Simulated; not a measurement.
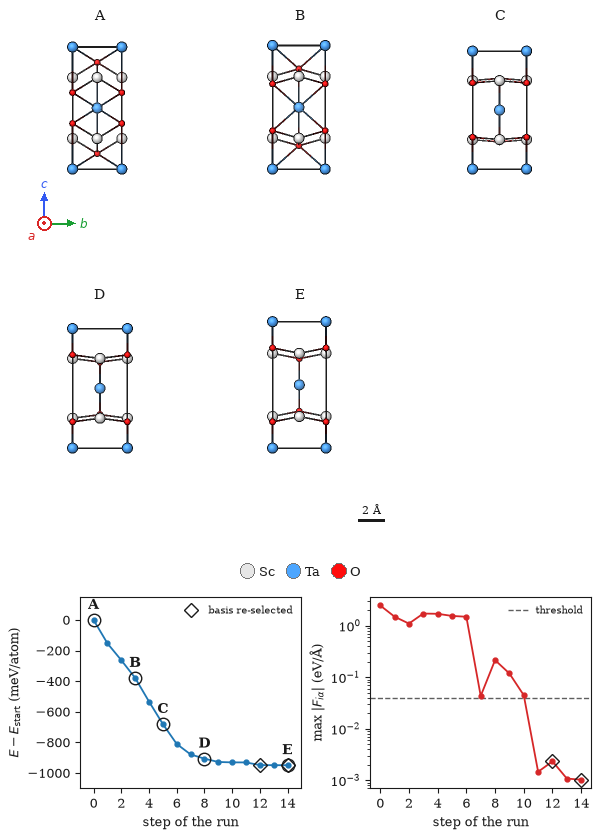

Frames of a relaxation of solid Sc$_{2}$TaO$_{2}$ (a generated structure, set up in I4/mmm) (coarse preliminary run), marked on the history of the run. A ball-and-stick model of the conventional cell (2 times the calculation's cell), seen along the a axis. Lengths and directions refer to the drawn axes.

Level of theory: DFT PBE, scalar-relativistic, plane waves, PAW. (plane-wave cutoff 420 eV; k-point mesh 6 × 6 × 6; occupations gaussian; smearing width 0.1 eV; collinear spin; cell and atoms relaxed; force threshold 0.04 eV/Å; at most 70 steps)

What happens along the run?

After 12 accepted moves (14 points after the start) the energy has fallen by 949 meV per atom. The largest force component goes from 2.5 to 0.001 eV/Å. Pressure: 1.22 GPa at the start and 0.16 GPa at the end. The SCF was repeated twice at an unchanged geometry on a basis and grid sized afresh for the cell, which shifted the energy by 17.5 meV per atom at most. The largest moves relative to the cell, 1.64 Å, are those of O atoms. Ta and Sc stay in place. The volume changes by +22.2 %, with a = b 3.847 → 4.180 Å (+8.6 %), c 9.540 → 9.876 Å (+3.5 %). Some distances before and after: O–Ta 3.562 → 2.050 Å, O–Ta 2.977 → 4.132 Å, Sc–Sc 2.720 → 2.955 Å, Sc–Ta 3.064 → 3.235 Å. Bond angles that change, for instance: Sc–O–Sc 117.1° → 157.3°, O–Sc–O 117.1° → 157.3°, Sc–O–Sc 74.2° → 87.8°. The space group stays I4/mmm (No. 139). The program noted that the starting moments weren't kept. The run may lie on a higher electronic state than the lowest, so the end point isn't shown to be the ground-state structure. Energy changes below include the shifts from bases selected anew. From step 0 to 3: O atoms move most (0.60 Å), volume +15.6 %, energy −379 meV per atom. From step 3 to 5: O atoms move most (0.38 Å), volume +0.5 %, energy −301 meV per atom. From step 5 to 8: O atoms move most (0.47 Å), volume +4.5 %, energy −226 meV per atom. From step 8 to 14: O atoms move most (0.12 Å), volume +0.6 %, energy −43.1 meV per atom.

Cost: the PBE cell relaxation behind this (5 atoms in its input) needed 6.4 min (wall time) on one thread of Intel Xeon at 2.5 GHz (Skylake/Cascade Lake), with a peak memory of 0.49 GiB. The command was `dft run input.yaml --threads 1 --pin off --max-ram 2560MiB --backend cpu --events-out ev --progress --plain --runs-dir out`. The host was shared with other jobs. The program was a development build.
